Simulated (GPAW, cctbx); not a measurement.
## SbPd: deformation density and structure factors from DFT

Question: by how much does bonding change the X-ray structure factors of SbPd, how firmly does DFT give the change, and what does a routine refinement make of it?

The structure was built from the NiAs structure type, with a starting volume within about 10 % of a database entry's, and then relaxed; it need not be the stable form. All numbers below are calculated.

## Step 1: Find the equilibrium geometry

The density hangs on the geometry, so cell and atoms are relaxed first, with the symmetry held. The cutoff is set higher than for the density because stress converges slowly with plane waves.

Settings: GPAW 26.7.0, PBE, 570 eV, 6×6×3 k-points (along the axes of the calculation cell), Fermi–Dirac width 0.1 eV, BFGS to 0.03 eV/Å.

```text
cell
1.0
     3.916802330    0.000000000    0.000000000
    -1.958401165    3.392050320    0.000000000
     0.000000000    0.000000000    5.929657457
Sb Pd
2 2
Direct
0.000000000 0.000000000 0.000000000
0.000000000 0.000000000 0.500000000
0.333333333 0.666666667 0.250000000
0.666666667 0.333333333 0.750000000
```

```console
$ OMP_NUM_THREADS=1 mpirun -n 4 gpaw python run.py > gpaw.log
```

```text
BFGS:    0      -16.764710        2.439760
BFGS:    1      -16.899896        2.053236
BFGS:    2      -17.202015        0.619326
BFGS:    3      -17.219947        0.290728
...
BFGS:   14      -17.521972        0.099217
BFGS:   15      -17.522555        0.044195
BFGS:   16      -17.522633        0.000475
cell  3.4399 3.4399 8.0091  90.00 90.00 120.00
volume 82.072 A^3, largest force 0.000 eV/A, largest stress 0.00 GPa
```

The cell moved far, while the k-mesh and basis were chosen for the start, so the final shape may be somewhat biased.

After 16 steps the volume has changed by +4.2 % and the energy by -0.758 eV; the largest stress left is 0.00 GPa. It took 5.4 min on 4 cores of Arm Neoverse N1 (shared host), peak memory 1.1 GiB.

Relaxed structure: P6_3/mmc (no. 194), a = 3.4399 Å, b = 3.4399 Å, c = 8.0091 Å, α = 90.00°, β = 90.00°, γ = 120.00°.

```csv
atom,mult.,x,y,z
Sb1,2,0,0,0
Pd1,2,1/3,2/3,1/4
```

## Step 2: Density and charge transfer

X-rays see the whole electron density, so the PAW density is rebuilt with its core regions. Subtracting spherical free atoms from the same code cancels the cores and leaves the deformation density Δρ, the part due to bonding.

Settings: PBE, 450 eV, 8×8×3 k-points (along the axes of the calculation cell), Fermi–Dirac width 0.1 eV; primitive cell of 4 atoms.

```console
$ OMP_NUM_THREADS=1 mpirun -n 4 gpaw python run.py > gpaw.log
```

```text
|iter:   1|       0s |  -20.802330 | +0.63 |       |
|iter:   2|       2s |  -19.476085 | -1.16 | -1.08 |
|iter:   3|       4s |  -17.560403 | -0.59 | -1.16 |
...
|iter:   8|      14s |  -17.402127c| -5.98 | -4.04c|
|iter:   9|      15s |  -17.402123c| -6.96 | -4.55c|
|iter:  10|      17s |  -17.402123c| -7.42c| -5.22c|
```

```text
grid (36, 36, 80)  electrons 194.000  moved by bonding 0.996 e
deformation density beyond 0.5 A of the nuclei: max 0.051, min -0.244 e/A^3
atom        x       y       z   Voronoi charge  moment
Sb1    0.0000  0.0000  0.0000     -0.061       0.00
Sb2    0.0000  0.0000  0.5000     -0.061       0.00
Pd3    0.3333  0.6667  0.2500      0.061       0.00
Pd4    0.6667  0.3333  0.7500      0.061       0.00
mean inner potential of superposed free atoms 22.105 V
total magnetic moment 0.000 muB
```

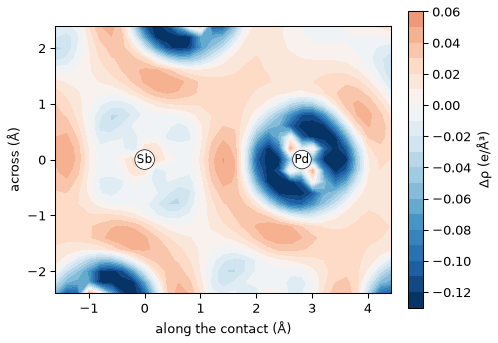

Deformation density in a plane through the shortest contact of the Sb atom at the origin; red gains electrons, blue loses them.

Sb gains most (-0.06 e) and Pd loses most (+0.06 e), which isn't the order of electronegativity: valence and coordination count too, and Voronoi cells cut space at the midplane whatever the atoms' sizes. Such charges fall far short of formal ones, since overlapping free atoms already put density on their neighbours. Along the shortest contact from the Sb atom at the map's origin, Sb–Pd at 2.82 Å, Δρ is +0.05 e/Å³ at the midpoint: a modest build-up. Point values carry grid noise of about 0.01 e/Å³. The run needed 10 iterations, 27 s.

## Step 3: From the density to structure factors

The Fourier components of Δρ, added to those of the free atoms, give the static X-ray structure factors; the Mott–Bethe relation turns them into the Fourier components V of the potential that fast electrons feel.

```text
static structure factors of the conventional cell: F in electrons, V (Mott-Bethe) in volts
   h  k  l      d  |F| table  |F| free   |F| DFT   change   |V| free  |V| DFT  change %
   0  0  2  4.0046     7.663     7.917     8.161    0.244     1.865    1.647    -11.7
   1  0  0  2.9790    46.589    46.709    46.897    0.187     4.605    4.512     -2.0
   1  0  1  2.7921    66.799    66.667    66.279   -0.388     5.663    5.832      3.0
   1  0  2  2.3902   117.529   117.499   117.170   -0.329     9.731    9.836      1.1
   0  0  4  2.0023   144.805   144.764   144.212   -0.552    11.024   11.147      1.1
   1  0  3  1.9882    59.216    59.182    58.823   -0.359     4.524    4.603      1.8
   1  1  0  1.7200   135.915   135.888   135.698   -0.189     9.601    9.632      0.3
   1  0  4  1.6618    39.352    39.324    39.364    0.040     2.572    2.566     -0.2
   1  1  2  1.5804     7.889     7.843     7.979    0.137     0.301    0.282     -6.3
   2  0  0  1.4895    37.645    37.591    37.613    0.022     2.281    2.278     -0.1
   2  0  1  1.4644    51.077    51.107    51.022   -0.085     3.421    3.431      0.3
   1  0  5  1.4108    50.046    50.085    50.187    0.102     3.289    3.278     -0.3
   2  0  2  1.3961    94.004    93.987    94.067    0.080     5.879    5.870     -0.1
   0  0  6  1.3349     7.747     7.642     7.432   -0.210     0.235    0.256      8.9
```

The largest X-ray change is -0.55 e on 004, 0.4 % of |F|. For electrons V goes as (Z − F)/g², so a change of F counts against Z − F, which is small at low angle and wherever the atoms' terms cancel: |V| of 002 moves by -11.7 % (1.86 to 1.65 V) against +3.1 % in |F|. The last three rows still change by up to 0.21 e; the table stops while the angles are still low. The tabulated Hartree–Fock atoms differ from the free DFT atoms by up to 0.25 e, so the choice of reference atom matters too.

## Step 4: The functional ladder

The same geometry is run with other functionals, to see whether the bonding signal is larger than the spread between approximations. Free atoms are LDA for LDA and PBE otherwise; meta-GGAs and hybrids keep PBE cores. Any other changed setting is in the row's label.

| run | ΔF 004 (e) | ΔF 101 (e) | ΔF 103 (e) | q(Sb) (e) | moved (e) | time |
| --- | --- | --- | --- | --- | --- | --- |
| PBE | -0.552 | -0.388 | -0.359 | -0.061 | 0.996 | 27 s |
| LDA | -0.564 | -0.387 | -0.368 | -0.053 | 0.982 | 26 s |
| SCAN | -0.585 | -0.347 | -0.350 | -0.082 | 0.946 | 99 s |

At the base's settings ΔF(004) spans -0.585 to -0.552 e, a spread of 6 % of the PBE value; over the three listed reflections the spread is at most 11 %, so sign and size hold across the functionals. Times are from shared hosts.

## Step 5: What a spherical-atom refinement makes of it

Routine crystallography fits spherical atoms. To see the bias, intensities are simulated from tabulated atoms plus the DFT change ΔF, so that bonding alone can misfit (2464 reflections of the full sphere, merged to the counts below, to 0.5 Å, 1.5 % proportional noise plus counting noise, assumed isotropic U as listed, Δρ smeared by the mean U) and refined with cctbx over different ranges.

| range | data | R1 | GooF | U Sb1 (true 0.0032) | U Pd1 (true 0.0033) | largest shift (Å) | Δρ max, min (e/Å³) |
| --- | --- | --- | --- | --- | --- | --- | --- |
| all data | 158 | 0.0034 | 0.99 | 0.0032 | 0.0033 | 0.0000 | 0.23, -0.28 |
| low resolution, d > 0.84 | 42 | 0.0039 | 1.17 | 0.0031 | 0.0032 | 0.0000 | 0.13, -0.21 |
| high order, d < 0.75 | 104 | 0.0028 | 0.90 | 0.0032 | 0.0033 | 0.0000 | 0.22, -0.17 |
| occupancies free, d > 0.7 | 67 | 0.0035 | 1.03 | 0.0032 | 0.0032 | 0.0000 | 0.15, -0.19 |

With all data GooF is 0.99, so at this noise the bonding hardly shows; the top residual peak, near noise level, lies 1.43 Å from Sb and 1.50 Å from Pd, between them. No U is off by more than 3 s.u. at low resolution. Symmetry fixes every coordinate, so the shifts are zero by construction. With Sb1 held at 1 and the scale free, the other occupancies refine to Pd1 0.998(0.001), within three s.u. of full.

## Step 6: Answer

Bonding moves 1.00 e in the primitive cell of SbPd and changes the structure factors of the conventional cell in the table above by at most 0.55 e (004, 0.4 %), and among reflections above 2 % of the strongest by up to 3.1 % (002). The shortest bond, Sb–Pd, has Δρ = +0.05 e/Å³ at its midpoint. At the base's settings ΔF(004) spans -0.585 to -0.552 e, a spread of 6 % of the PBE value; over the three listed reflections the spread is at most 11 %, so sign and size hold across the functionals. With all data GooF is 0.99, so at this noise the bonding hardly shows. Limits: static density, frozen cores, no spin–orbit coupling.

[Outputs are excerpts: Python notices, other lines and further rows are left out; steps that failed or that the build refused (PBEsol, TPSS) are not shown.]

[Logs are printed without paths, hosts, clocks, repeated set-up lines and the standing remarks that a program may print on its own settings, such as how far it seeks lower states.]
